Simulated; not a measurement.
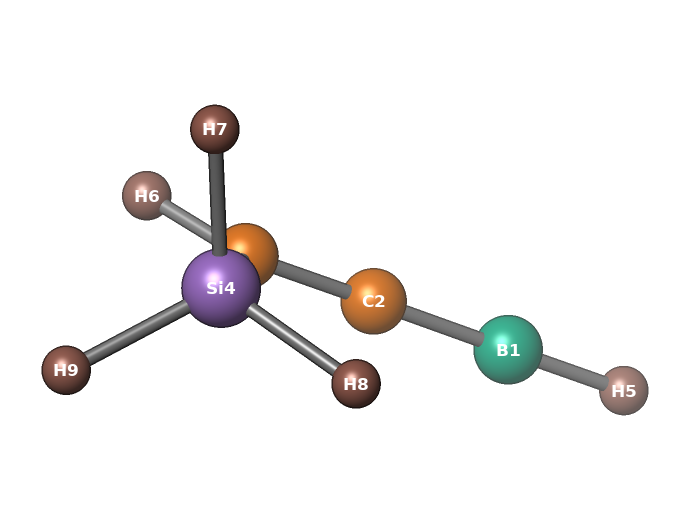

C3 lies behind Si4. The molecule seen nearly along the Si4–C3 bond, Si4 in front. Depth is shown by fading: the farther an atom, the more it takes the colour of the background. The geometry was computed by an optimisation with PBE-D4/def2-SVP. No frequency run is at hand to confirm it as a minimum.

> What is the torsion angle H7–Si4–C3–C2? The sign is positive where the front bond must turn clockwise to cover the back bond.

115°, anticlinal.

Run time: the run behind this (9 atoms in its input) needed 39 s of wall time on 2 threads of Intel Xeon at 2.5 GHz. The host was shared, and the program was a development build.
